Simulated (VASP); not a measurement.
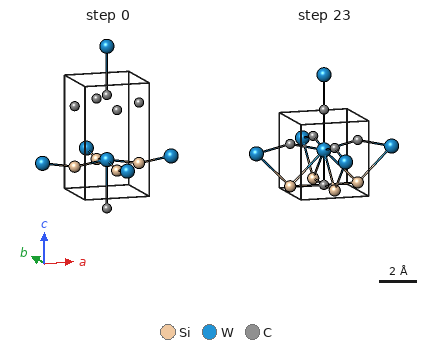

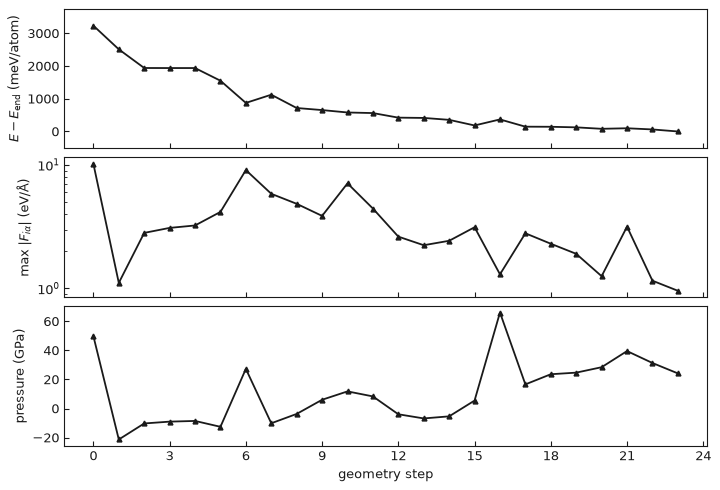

First and last geometry of a relaxation of crystalline Si2WC3 (a generated structure, set up in P4mm), with the history of the run. A ball-and-stick model of the cell of the calculation, seen slightly off an axis.

The run lets cell and atoms move.

All numbers below come from Kohn-Sham DFT of a periodic cell, PBE, VASP PAW PBE potentials, recommended (VASP 6.6.1).

Input file:
```
ALGO = Fast ; EDIFF = 1E-4
EDIFFG = -0.08 ; ENCUT = 520
GGA = PE ; IBRION = 2
ISIF = 3 ; ISMEAR = 0
LASPH = T ; LCHARG = F
LREAL = F ; LWAVE = F
NELM = 60 ; NSW = 24
PREC = Normal ; SIGMA = 0.15
```

Launched with:
```bash
cat potpaw_PBE.64/Si/POTCAR potpaw_PBE.64/W_sv/POTCAR potpaw_PBE.64/C/POTCAR > POTCAR
mpirun -np 1 vasp_std > vasp.out
```

**Did the run converge, and what did it change?**

The relaxation stopped without meeting its thresholds, so the last structure isn't shown to be converged. After 23 geometry steps the energy has fallen by 3233 meV per atom. The largest force component goes from 10 to 0.96 eV/Å. Pressure: 49.79 GPa at the start and 24.16 GPa at the end. The W atom moves most relative to the cell: 1.15 Å along +c. Largest moves by element: W 1.15 Å, C 1.00 Å, Si 0.60 Å. The drawn cell changes as follows: a = b 3.750 → 3.941 Å (+5.1 %), c 6.399 → 4.246 Å (−33.7 %); the volume changes by −26.7 %. Near-neighbour distances that change, for instance: C–W 3.641 → 2.021 Å, C–W 3.649 → 2.273 Å, C–Si 2.983 → 1.854 Å, C–Si 3.089 → 1.971 Å. New near contacts form, among them: C–Si (2.98 → 1.85 Å), C–W (3.64 → 2.02 Å), C–W (3.65 → 2.27 Å). Bond angles that change, for instance: W–Si–W 162.1° → 90.8°, Si–W–Si 162.1° → 90.8°, Si–W–Si 88.6° → 60.5°. The space group stays P4mm (No. 99). The volume changes by over a tenth within one run on a fixed set of plane waves, so the end point should be relaxed again from the new cell. It ran on 1 thread of Intel(R) Xeon(R) Platinum 8488C (Sapphire Rapids), with other jobs on the host.

Run time: the PBE cell relaxation behind this (6 atoms in its input) lasted 3.1 min of wall time on one MPI rank of Intel Xeon Platinum 8488C (Sapphire Rapids). The machine was shared with other jobs, which can slow a run.
